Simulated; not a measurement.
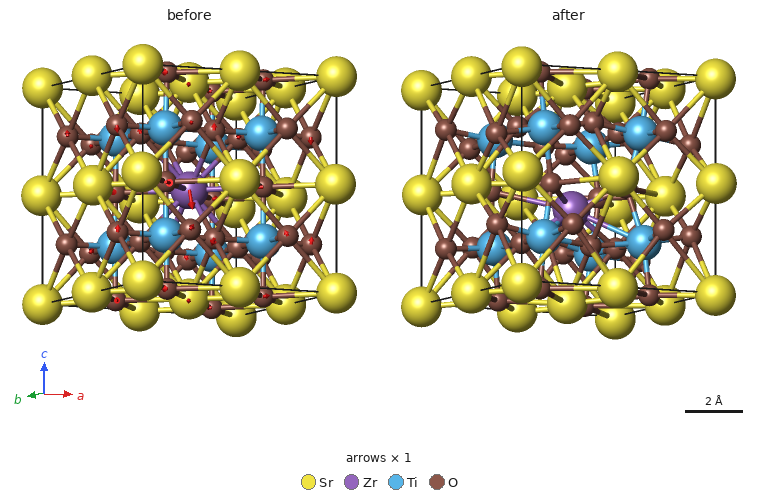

The structure of a defect cell of composition Sr7ZrTi8O24 before (left) and after (right) a relaxation, at one scale. The red arrows give the displacements, at their true length.

Style: ball-and-stick. Shown: the cell of the calculation (origin shifted), from a free direction.

These are results of an electronic-structure code, DFT, PBEsol, PAW, plane waves, not measurements. Set-up: plane-wave cutoff 420 eV; k-point mesh 1 × 1 × 1; mesh shifted by (0.25, 0.25, 0.25); collinear spin; atoms relaxed in a fixed cell; force threshold 0.03 eV/Å; at most 80 steps.

Question: Summarise the run.

Answer: The atom that moves furthest is the Zr atom (0.78 Å along [0 −1 −3]). Largest moves by element: Zr 0.78 Å, O 0.58 Å, Sr 0.17 Å, Ti 0.11 Å. The lattice vectors keep their values. Among the contacts that change: O–Zr 2.741 → 3.548 Å, O–Zr 2.769 → 3.559 Å, O–Zr 2.764 → 2.075 Å, O–Zr 2.723 → 3.398 Å. Bond angles that change, for instance: Zr–O–Ti 88.3° → 125.2°, Zr–O–Ti 89.3° → 126.0°, Ti–O–Ti 179.7° → 145.4°. After 14 geometry steps the energy has fallen by 2.847 eV per cell of the calculation. The largest force component goes from 1.1 to 0.016 eV/Å.

Limits of the set-up: the periodic images lie only 7.8 Å apart, so the values are limited by the cell's size.

Time and hardware: the PBEsol relaxation behind this (40 atoms in its input) took 2.5 min (wall time) on 7 threads of Arm Neoverse V2. Launch command: `dft run in.yaml --threads 7 --pin off --max-ram 13300MiB --runs-dir r --events-out ev --progress --plain`. The host was shared, and the program was a development build.
